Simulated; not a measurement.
**Single-point calculation, with input and output: NaNiO2**

The run: single-point calculation of NaNiO2 (4 atoms in the cell). Method and program: DFT PBE+U, scalar-relativistic, plane waves, PAW, Ueff = 6.2 eV on Ni d, spin-polarised.

The structure was built on a prototype by a generator; it need not be a known phase.

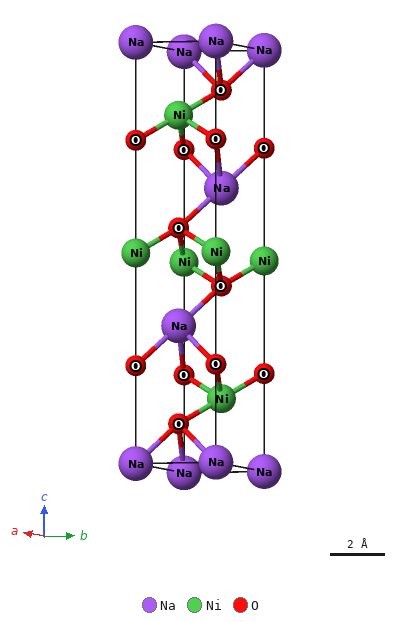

The input geometry (ball-and-stick view of the cell 3 times as large as that of the calculation, set on its symmetry axes, seen at an oblique angle).

Summary:

| quantity | value |
| --- | --- |
| outcome | converged |
| space group (tolerance 0.01 Å) | R-3m (166) |
| electrons treated | 39 |
| free energy | −8458.2980 eV |
| Fermi energy | 7.988 eV |
| gap on the k-point mesh | none (metallic) |
| net moment of the cell | 1.00 μB |
| integrated absolute moment | 1.98 μB |
| pressure | 0.01 GPa |
| largest force (length of the vector) | under 0.001 eV/Å |
| hardware | 2 threads of Arm Neoverse V1, 24 GiB of memory available, shared host |
| wall time | 2.2 min (CPU time 4.3 min) |
| peak memory | 2.7 GiB |

Remarks:

The electronic state found may not be the lowest one. Notes on the run: the search outside the symmetry group is no proof of a minimum.

The input:
```yaml
crystal:
  lattice:
    - [1.5133575444, 0.8737373857, 5.3220965208]
    - [-1.5133575444, 0.8737373857, 5.3220965208]
    - [0.0, -1.7474747713, 5.3220965208]
  atoms:
    - { symbol: Na, position: [0.0, 0.0, 0.0] }
    - { symbol: Ni, position: [0.5, 0.5, 0.5], spin: 1.56 }
    - { symbol: O, position: [0.7675091216, 0.7675091216, 0.7675091216], spin: -0.24 }
    - { symbol: O, position: [0.2324908784, 0.2324908784, 0.2324908784], spin: -0.24 }
basis:
  ecutwfc: 420
kpoints:
  mp_grid: { grid: [18, 18, 18] }
  band_path:
    path:
      - [0.0, 0.0, 0.0]
      - [0.5, 0.5, 0.5]
      - [0.8153651121, 0.1846348879, 0.5]
      - [0.5, -0.1846348879, 0.1846348879]
      - [0.5, 0.0, 0.0]
      - [0.3423174439, -0.3423174439, 0.0]
      - [0.6576825561, 0.0, 0.3423174439]
      - [0.5, 0.0, 0.5]
    npoints: 1
hamiltonian:
  xc: pbe
  hubbard: { sites: [{ species: Ni, l: d, u_eff: 6.2 }] }
scf:
  occupations: { method: gaussian, width: 0.1 }
  n_extra_bands: 5
output:
  forces: true
  stress: true
  eigenvalues: true
  populations: true
  write_density: true
  write_potential: true
  elf: true
  volumetric_format: npy
magnetization:
  spin_polarized: true
```

Launched with:
```bash
dft run input.yaml --threads 2 --pin off --max-ram 5120MiB --backend cpu --events-out ev --progress --plain --runs-dir out
```

The program's output:
```
basis.fft_grid_basis auto: the FFT boxes are laid along the combinations [[1, -1, 0], [0, 1, 0], [0, -1, 1]] of the cell's own vectors, 3.027, 5.602 and 3.027 Å long. The dense box has 24×40×24 points. Along the cell's own vectors, as sized, it would have 40×40×40, 2.78 times as many. Of the 12 symmetry operations that the crystal satisfies within crystal.symmetry.tolerance (time reversal apart; of a slab, those that keep its plane) the dense box along the cell's own vectors carries 12, and the one as laid loses 8 of those. basis.fft_grid_basis: typed keeps the cell's own vectors: state it where this run's energies or levels are differenced outside the engine with another run's, or held beside a run that keeps those vectors. Those combinations have planes normal to reciprocal vector 3, as the cell's own vectors have. Each planar average written beside output.write_density, output.write_potential has a row for each plane of the box: 24. The volumetric files lie along those combinations, not along the cell's own vectors: a cube or XSF file states them, and fields.json those of NumPy files.
Na: projections on atomic orbitals take those of the free atom [He] 2s2 2p6 3s1, of charge +0.00 (hamiltonian.pseudopotentials.projection_atoms); the dataset's partial waves leave at most 1.8e-8 of an orbital's norm unspanned inside its sphere
Ni: projections on atomic orbitals take those of the free atom [Ne] 3s2 3p6 3d8 4s2, of charge +0.00 (hamiltonian.pseudopotentials.projection_atoms); the dataset's partial waves leave at most 1.6e-6 of an orbital's norm unspanned inside its sphere
O: projections on atomic orbitals take those of the free atom [He] 2s2 2p4, of charge +0.00 (hamiltonian.pseudopotentials.projection_atoms); the dataset's partial waves leave at most 1.9e-8 of an orbital's norm unspanned inside its sphere
scf.n_extra_bands = 5 over 20 filled bands (N_el = 39.0): the run solves 25 bands
Engine: dft, aarch64-unknown-linux-gnu
Pseudopotentials: kind: paw
Pseudopotential: Na, paw, valence charge 9, recommended cutoff 420 eV (normal), Na.paw
Pseudopotential: Ni, paw, valence charge 18, recommended cutoff 420 eV (normal), Ni.paw
Pseudopotential: O, paw, valence charge 6, recommended cutoff 420 eV (normal), O.paw
Functional definition: PBE
  parameter kappa = 0.804
  parameter beta = 0.06672455060314922
  exchange = pbe_x(kappa = kappa, mu = beta*pi^2/3)
  correlation = pbe_c(beta = beta)
Crystal: 4 atoms, lattice volume = 42.224 Å³
Basis set: ecut = 420 eV, 815 PW (Γ), FFT grids on a1−a2, a2, −a2+a3, exchange–correlation on 48×80×48 points (8 copies of the dense FFT grid, shifted against one another)
Bands: 25, of which v1, the nominal top of the filled ones, is band 20 counted from 1 (19 counted from 0)
Symmetry: 12 space group operations
Space group: R-3m (ITA 166), of the structure as read, at distance tolerance 3.5e-5 Å
Magnetic group: BNS 166.97 (UNI 1327), of the structure as read, at distance tolerance 3.5e-5 Å
k-points: 580 of 5832
Non-local potential: Na, projectors of the file, l = 0: 3, l = 1: 2, l = 2: 1
Non-local potential: Ni, projectors of the file, l = 0: 3, l = 1: 2, l = 2: 3, l = 3: 1
Non-local potential: O, projectors of the file, l = 0: 2, l = 1: 2, l = 2: 1
PAW form: soft (Blöchl's): semilocal exchange-correlation on the pseudo side does not see the compensation charge
PAW one-centre angular grid: Na, 110 points (default); XC on 64 Gauss nodes
PAW one-centre angular grid: Ni, 590 points (default); XC on 64 Gauss nodes
PAW one-centre angular grid: O, 110 points (default); XC on 64 Gauss nodes
Initial density: superposition of atomic densities (chi_scale 0.1, normalization cell, long waves kept (reshape's long-wave potential 0.12 eV rms))
Starting moments: Σ|m| = 2.04 μB on 3 of 4 sites
Initial wavefunctions: pseudopotential atomic-orbital guess
Functional: x = pbe(κ = 0.804, μ = 0.2195149727645171), c = pbe(β = 0.06672455060314922)
SCF iter   1: F=—  HF=-8461.353665 eV  |F-HF|=—  |Δ(HF+E_count)|=         —  Δρ=2.55e-1 (↑9.46e-2 ↓2.55e-1)  dr2=3.83e1  dr2_m=2.87e0  M=0.366 μB ∫|m|=0.417 μB  β_m=0.30  ethr=3.10e-3  ⟨swp⟩=5.4  Hψ=108700  notcnv=0
preconditioner: auto → Kerker (q_TF=auto, 2.692 Å⁻¹)  [metal: Δε(μ)=0.000 eV  Ē_g=17.591 eV  σ=0.100 eV  W_gap=0.00  n_scr=16 (ndim 8)  ℏωp=30.8 eV  f_vac=0.000  D(μ)=3.95/eV (n_scr^D=42)]
spin=Collinear: Kerker preconditioning applied to the charge; magnetization (m = ρ↑ − ρ↓) channel mixes plain (no charge-response kernel on spin).
SCF iter   2: F=—  HF=-8457.111563 eV  |F-HF|=—  |Δ(HF+E_count)|=    4.24e0  Δρ=6.28e-2 (↑5.21e-2 ↓6.28e-2)  dr2=2.20e0  dr2_m=1.60e-1  M=1.001 μB ∫|m|=1.182 μB  β_m=0.30  ethr=3.10e-3  ⟨swp⟩=3.6  Hψ=76726  notcnv=0  defer=702
SCF iter   3: F=—  HF=-8457.369209 eV  |F-HF|=—  |Δ(HF+E_count)|=   2.58e-1  Δρ=3.93e-2 (↑2.23e-2 ↓3.93e-2)  dr2=6.72e-1  dr2_m=8.92e-2  M=1.000 μB ∫|m|=1.238 μB  β_m=0.30  ethr=3.10e-3  ⟨swp⟩=2.7  Hψ=56817  notcnv=0  defer=839
SCF iter   4: F=—  HF=-8457.703579 eV  |F-HF|=—  |Δ(HF+E_count)|=   3.34e-1  Δρ=2.28e-2 (↑2.28e-2 ↓1.36e-2)  dr2=1.90e-1  dr2_m=7.30e-2  M=1.000 μB ∫|m|=1.320 μB  β_m=0.30  ethr=1.72e-3  ⟨swp⟩=2.8  Hψ=66922  notcnv=0  defer=850
SCF iter   5: F=—  HF=-8457.947244 eV  |F-HF|=—  |Δ(HF+E_count)|=   2.44e-1  Δρ=3.54e-2 (↑1.48e-2 ↓3.54e-2)  dr2=8.10e-1  dr2_m=9.00e-2  M=1.000 μB ∫|m|=1.461 μB  β_m=1.00  ethr=4.86e-4  ⟨swp⟩=2.8  Hψ=57876  notcnv=0  defer=850
SCF iter   6: F=—  HF=-8458.030492 eV  |F-HF|=—  |Δ(HF+E_count)|=   8.32e-2  Δρ=1.26e-2 (↑4.55e-3 ↓1.26e-2)  dr2=1.62e-1  dr2_m=1.15e-2  M=1.000 μB ∫|m|=1.566 μB  β_m=1.00  ethr=4.86e-4  ⟨swp⟩=2.4  Hψ=57378  notcnv=0  defer=825
SCF iter   7: F=—  HF=-8458.108360 eV  |F-HF|=—  |Δ(HF+E_count)|=   7.79e-2  Δρ=1.23e-2 (↑1.23e-2 ↓7.44e-3)  dr2=9.20e-2  dr2_m=2.45e-3  M=1.000 μB ∫|m|=1.606 μB  β_m=0.30  ethr=4.15e-4  ⟨swp⟩=2.3  Hψ=45425  notcnv=0  defer=825
Mixer restart at iter 7: flushing history
spin-set hold released at iteration 7 (site moments contracting): the magnetisation degrees of freedom join the quasi-Newton model from the next iteration; the mixer history was flushed
SCF iter   8: F=—  HF=-8458.167261 eV  |F-HF|=—  |Δ(HF+E_count)|=   5.89e-2  Δρ=6.13e-3 (↑4.87e-3 ↓6.13e-3)  dr2=1.13e-2  dr2_m=1.03e-2  M=1.000 μB ∫|m|=1.679 μB  β_m=0.48  ethr=2.36e-4  ⟨swp⟩=2.3  Hψ=52726  notcnv=0  defer=833
SCF iter   9: F=—  HF=-8458.234721 eV  |F-HF|=—  |Δ(HF+E_count)|=   6.75e-2  Δρ=7.06e-3 (↑6.37e-3 ↓7.06e-3)  dr2=1.01e-2  dr2_m=1.66e-2  M=1.000 μB ∫|m|=1.754 μB  β_m=0.23  ethr=2.89e-5  ⟨swp⟩=2.0  Hψ=44400  notcnv=0  defer=828
SCF iter  10: F=—  HF=-8458.268193 eV  |F-HF|=—  |Δ(HF+E_count)|=   3.35e-2  Δρ=6.09e-3 (↑5.22e-3 ↓6.09e-3)  dr2=8.85e-3  dr2_m=1.19e-2  M=1.000 μB ∫|m|=1.822 μB  β_m=0.47  ethr=2.59e-5  ⟨swp⟩=1.5  Hψ=31473  notcnv=0  defer=827
SCF iter  11: F=—  HF=-8458.295538 eV  |F-HF|=—  |Δ(HF+E_count)|=   2.73e-2  Δρ=2.21e-3 (↑2.21e-3 ↓1.05e-3)  dr2=3.15e-3  dr2_m=6.57e-4  M=1.000 μB ∫|m|=1.936 μB  β_m=0.83  ethr=2.27e-5  ⟨swp⟩=1.9  Hψ=42980  notcnv=0  defer=827
SCF iter  12: F=—  HF=-8458.298118 eV  |F-HF|=—  |Δ(HF+E_count)|=   2.58e-3  Δρ=9.89e-4 (↑3.48e-4 ↓9.89e-4)  dr2=9.51e-4  dr2_m=9.06e-5  M=1.000 μB ∫|m|=1.990 μB  β_m=0.91  ethr=8.08e-6  ⟨swp⟩=2.4  Hψ=47467  notcnv=0  defer=821
SCF iter  13: F=—  HF=-8458.297984 eV  |F-HF|=—  |Δ(HF+E_count)|=   1.34e-4  Δρ=7.63e-4 (↑2.99e-4 ↓7.63e-4)  dr2=3.55e-4  dr2_m=6.62e-5  M=1.000 μB ∫|m|=1.975 μB  β_m=0.85  ethr=2.44e-6  ⟨swp⟩=2.0  Hψ=38506  notcnv=0  defer=820
SCF iter  14: F=—  HF=-8458.297990 eV  |F-HF|=—  |Δ(HF+E_count)|=   6.18e-6  Δρ=5.64e-4 (↑2.21e-4 ↓5.64e-4)  dr2=2.18e-4  dr2_m=1.28e-5  M=1.000 μB ∫|m|=1.978 μB  β_m=0.92  ethr=9.11e-7  ⟨swp⟩=2.3  Hψ=42538  notcnv=0  defer=820
SCF iter  15: F=—  HF=-8458.297972 eV  |F-HF|=—  |Δ(HF+E_count)|=   1.80e-5  Δρ=1.06e-4 (↑1.06e-4 ↓7.65e-5)  dr2=1.20e-5  dr2_m=1.41e-7  M=1.000 μB ∫|m|=1.981 μB  β_m=0.92  ethr=5.58e-7  ⟨swp⟩=2.2  Hψ=35983  notcnv=0  defer=820
SCF iter  16: F=—  HF=-8458.297972 eV  |F-HF|=—  |Δ(HF+E_count)|=   5.76e-7  Δρ=5.93e-5 (↑5.93e-5 ↓5.55e-5)  dr2=3.62e-6  dr2_m=2.32e-8  M=1.000 μB ∫|m|=1.980 μB  β_m=0.85  ethr=3.07e-8  ⟨swp⟩=2.0  Hψ=39217  notcnv=0  defer=820
SCF iter  17: F=—  HF=-8458.297971 eV  |F-HF|=—  |Δ(HF+E_count)|=   5.16e-7  Δρ=2.11e-5 (↑1.72e-5 ↓2.11e-5)  dr2=4.46e-7  dr2_m=5.44e-9  M=1.000 μB ∫|m|=1.980 μB  β_m=0.92  ethr=9.29e-9  ⟨swp⟩=1.3  Hψ=31627  notcnv=0  defer=820
SCF iter  18: F=-8458.297971 eV  HF=-8458.297971 eV  |F-HF|=1.44e-9  |Δ(HF+E_count)|=   3.95e-8  Δρ=2.70e-6 (↑2.70e-6 ↓2.02e-6)  dr2=8.08e-9  dr2_m=1.93e-10  M=1.000 μB ∫|m|=1.980 μB  ethr=2.56e-10  ⟨swp⟩=8.8  Hψ=182791  notcnv=0
SCF 1 converged in 18 iterations: F = -8458.297971 eV  dr2 = 8.08e-9
  greatest PAW one-centre occupation: 1.001 electrons in one spin orbital (limit 2), on the Ni atom at site 1 (counted from 0), in its partial waves of l = 1
Symmetry: 4 space group operations
k-points: 1550 of 5832
Initial density: read from a saved state, or passed on in memory by an earlier SCF of this step, an earlier step, the calling program or the single point that the run made first
Starting moments: Σ|m| = 2.04 μB on 3 of 4 sites; this step starts from the density that it was given
Initial wavefunctions: those read from a saved state, or passed on in memory by an earlier step or the calling program
iter 1 solved again at ethr=2.07e-11 eV; its pass at ethr=2.56e-6 eV (dr2=8.08e-9 eV) is discarded
SCF iter   1: F=—  HF=-8458.297971 eV  |F-HF|=—  |Δ(HF+E_count)|=         —  Δρ=2.70e-6 (↑2.70e-6 ↓2.02e-6)  dr2=8.08e-9  dr2_m=1.93e-10  M=1.000 μB ∫|m|=1.980 μB  ethr=2.07e-11  ⟨swp⟩=1.0  Hψ=380776  notcnv=0
preconditioner: auto → Kerker (q_TF=auto, 2.692 Å⁻¹)  [metal: Δε(μ)=0.001 eV  Ē_g=17.210 eV  σ=0.100 eV  W_gap=0.01  n_scr=16 (ndim 8)  ℏωp=30.8 eV  f_vac=0.068  D(μ)=2.51/eV (n_scr^D=28)]
spin=Collinear: Kerker preconditioning applied to the charge; magnetization (m = ρ↑ − ρ↓) channel mixes plain (no charge-response kernel on spin).
SCF iter   2: F=-8458.297971 eV  HF=-8458.297971 eV  |F-HF|=8.37e-8  |Δ(HF+E_count)|=   1.91e-8  Δρ=8.49e-6 (↑7.89e-6 ↓8.49e-6)  dr2=8.09e-8  dr2_m=1.92e-10  M=1.000 μB ∫|m|=1.980 μB  ethr=2.07e-11  ⟨swp⟩=1.0  Hψ=337549  notcnv=0
SCF 2 converged in 2 iterations: F = -8458.297971 eV  dr2 = 8.09e-8
NSCF: frozen V_eff on 8 k-points
SCF converged after 18 iterations
Magnetization: 1.0000 μB (20.0000 up, 19.0000 down)
Absolute magnetization: 1.9791 μB (∫|ρ↑−ρ↓|, with the PAW one-centre terms)
Spin contamination: 0.4151 ħ² per cell (⟨S²⟩ above its minimum at these occupations)
Per-site moments (μB) at R_I (Å): [(0.003725678244349937, 0.9801563485116648), (1.4159746493380816, 0.8411564534750081), (-0.22193644723393574, 0.8411564534750081), (-0.22193644723393577, 0.8411564534750081)]
Free energy (F): -8458.297971 eV
Harris-Foulkes:  -8458.297971 eV  (|F-HF|=1.44e-9)
Internal energy: -8458.285419 eV  (E = F + TS)
E sigma→0 (E₀):  -8458.291695 eV
Entropy (-TS):   -0.012552 eV (-3.138 meV/atom)
Fermi energy:    7.987857 eV
--- Per-component energies (eV) ---
  E_band       = -637.186969
  E_kinetic    = 743.608802
  E_local      = -6350.477041  (includes V_loc(G=0)·N_el)
  E_nonlocal   = 847.557256
  E_hartree    = 2558.960326
  E_xc         = -269.495279
  E_vxc        = -345.221593  (∫ρ·V_xc dr)
  E_hubbard    = 1.484397  (on-site DFT+U / exact-exchange correction)
  E_vhub       = -22.485793  (the Hubbard potential's part of the band-sum identity)
  E_paw        = -2205.060084  (= ΣΔE_a)
  E_vpaw       = -628.089823  (= ΣTr[D̂ρ^β])
  E_aug_tail   = 0.005686  (compensation charges beyond the density's cutoff)
  E_ewald      = -3784.869480
  E_smearing   = -0.012552  (= −TS)
  E_closure    = -0.000000  (closes the sum)
  Σ components = -8458.297971   (vs F -8458.297971, Δ=0.00e0)
--- Forces (eV/Å), atoms counted from 1 ---
  atom   1  Na     0.00000000    -0.00000000    -0.00000000
  atom   2  Ni    -0.00000000     0.00000000     0.00000000
  atom   3  O      0.00000000    -0.00000000    -0.00026736
  atom   4  O      0.00000000     0.00000000     0.00026736
  max |Σ_I F_I| component: 5.42e-20 eV/Å
--- Stress (GPa, compression-positive) ---
        0.012135       0.000000       0.000000
        0.000000       0.012135      -0.000000
        0.000000      -0.000000       0.009795
  P = ⅓ Tr σ = 0.0114 GPa (0.114 kbar)
--- Band table (eV; the first three rows and the last of 1160) ---
  k-point 0 ↑: bands = ["-96.0716", "-56.4744", "-56.4744", "-56.3084", "-41.8075", "-13.7766", "-13.6565", "-13.6565", "-9.7672", "-8.3176", "1.6651", "1.6651", "1.7468", "3.2391", "3.2391", "5.4395", "7.1689", "7.3363", "7.3363", "8.5424", "8.5424", "12.1519", "16.1491", "18.1016", "24.4678"]
  k-point 1 ↑: bands = ["-96.0716", "-56.4749", "-56.4745", "-56.3084", "-41.8068", "-13.7739", "-13.6645", "-13.6580", "-9.7372", "-8.3232", "1.6735", "1.6813", "1.7829", "3.2169", "3.2316", "5.4247", "7.1860", "7.2063", "7.3195", "8.4366", "8.5266", "12.3194", "16.2809", "18.1343", "24.0899"]
  k-point 2 ↑: bands = ["-96.0714", "-56.4763", "-56.4749", "-56.3082", "-41.8050", "-13.7660", "-13.6871", "-13.6621", "-9.6499", "-8.3389", "1.6949", "1.7267", "1.8918", "3.1488", "3.2135", "5.3734", "6.8928", "7.2400", "7.2634", "8.1327", "8.4878", "12.7678", "16.6343", "18.2313", "23.2566"]
  k-point 579 ↓: bands = ["-94.2059", "-54.6077", "-54.6077", "-54.5769", "-41.8032", "-13.7981", "-13.6521", "-13.6521", "-9.8665", "-8.9015", "2.4689", "3.6431", "3.6431", "5.8042", "5.8071", "5.8071", "6.1863", "6.8292", "6.8292", "11.7275", "11.7275", "14.2648", "14.4940", "18.1693", "23.9149"]
Occupation matrices written to [file]
--- Löwdin populations: 4 sites ---
  site symbol       q [e]    m [muB]
     0     Na      8.2755     0.0158
     1     Ni     16.7532     1.4477
     2      O      6.9060    -0.2387
     3      O      6.9060    -0.2387
  spilling = 0.004083 (of n_electrons = 39.000000)
```

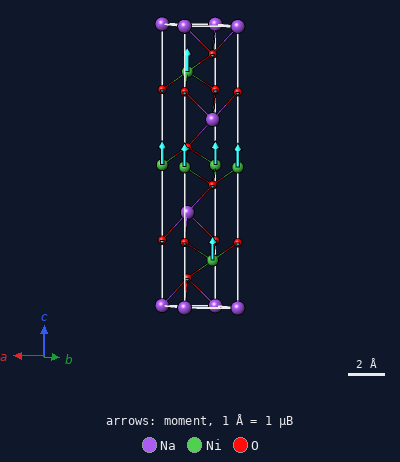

Magnetic moments of the sites as teal arrows (ball-and-stick view of the cell 3 times as large as that of the calculation, set on its symmetry axes, seen at an oblique angle); small moments hardly show. The run is collinear, so the axis drawn is arbitrary. Site moments: Ni2 (1.42 μB); O3, O4 (−0.22 μB). They are counted near the atoms and needn't add up to the moment of the cell. Atoms are counted from 1 in the order of the input.

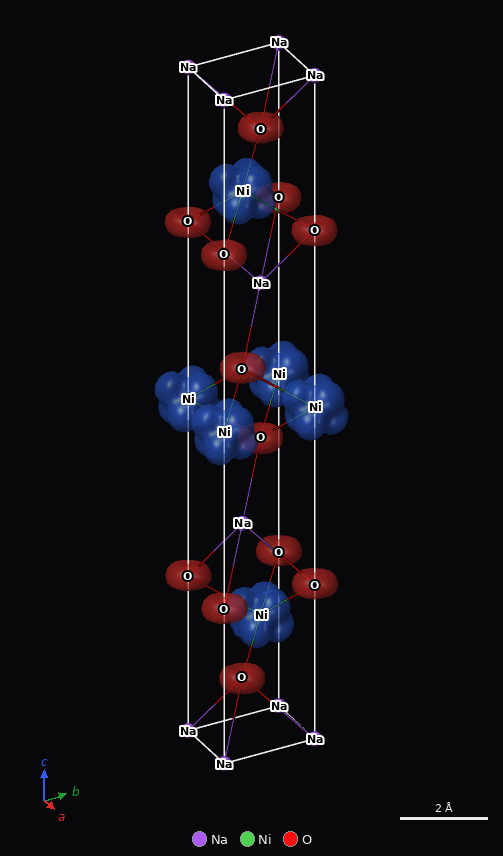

Isosurfaces of the spin density at +0.15 (blue) and −0.15 e/Å³ (red), seen slightly off an axis. Sticks mark near contacts. The outline is the cell set on symmetry axes. The cell of the calculation (4 atoms) carries 1.0 μB net. The fields are those of the smooth PAW valence density.

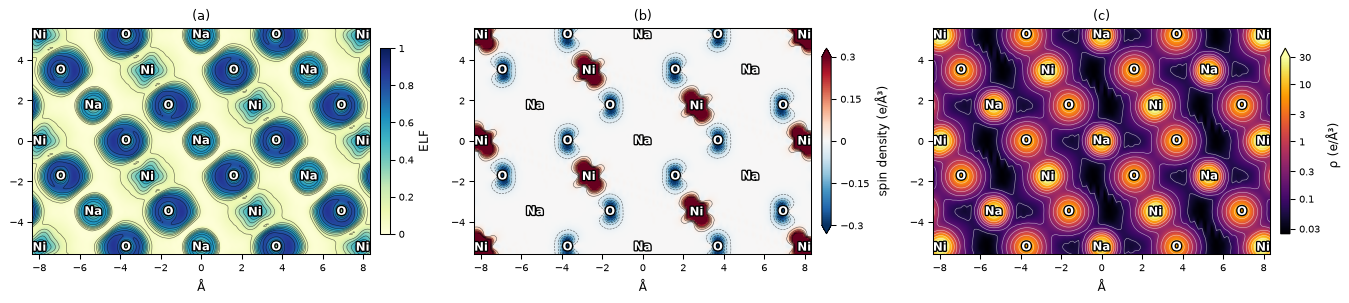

(a) ELF; (b) spin density (up minus down); (c) valence pseudo-density on the (110) plane of the conventional cell. The section cuts through Na, Ni and O sites. Ni–O (2.04 Å): ρ is about 0.52 e/Å³ halfway; the ELF is about 0.20 at the midpoint (a polar contact without a shared pair, in a metal). Na–O (2.38 Å): ρ at the midpoint is about 0.15 e/Å³; the ELF is about 0.10 at the midpoint (a polar contact without a shared pair, in a metal). Away from the nuclei the density in this plane falls to 0.02 e/Å³ at its lowest. The strong features right at Na and Ni lie inside the PAW spheres (semicore, d or f shells) and say nothing about bonding. The cell of the calculation (4 atoms) carries 1.0 μB net.
